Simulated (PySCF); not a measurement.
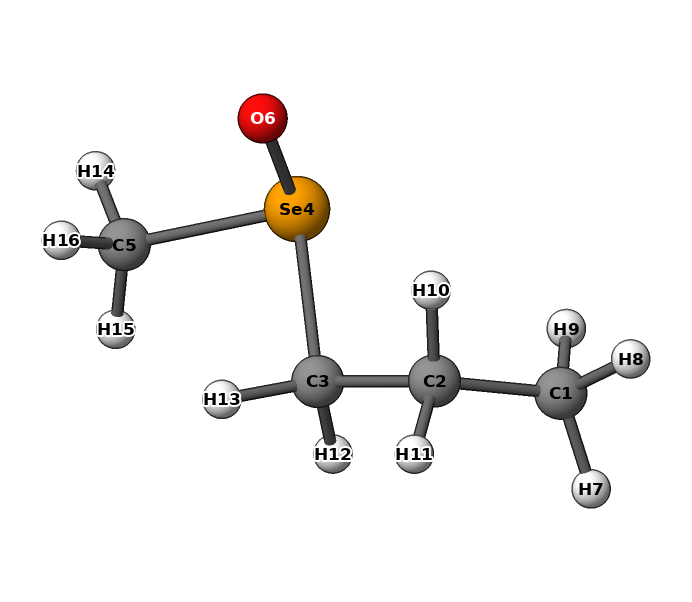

The questions are on isotropic NMR shieldings of the H atoms. Geometry: a frame of a GFN2-xTB molecular-dynamics simulation, not a minimum. Method: GIAO PBE0/pcSseg-1 NMR shielding, non-relativistic, gas phase (PySCF 2.14.0).

Which H atom is the most shielded (lowest chemical shift)?

Answer. H8 (30.97 ppm).

Which H atom is the least shielded (highest chemical shift)?

Answer. H13 (27.90 ppm).

How wide is the range of H shifts?

Answer. 3.07 ppm.

List the isotropic NMR shieldings of the H atoms.

| atom | σ (ppm) |
| --- | --- |
| H7 | 30.41 |
| H8 | 30.97 |
| H9 | 30.35 |
| H10 | 28.91 |
| H11 | 29.47 |
| H12 | 28.61 |
| H13 | 27.90 |
| H14 | 29.24 |
| H15 | 29.80 |
| H16 | 30.02 |

Cost: the PBE0/pcSseg-1 NMR shielding run behind this (16 atoms in its input) took 72 s on one thread (processor not recorded).
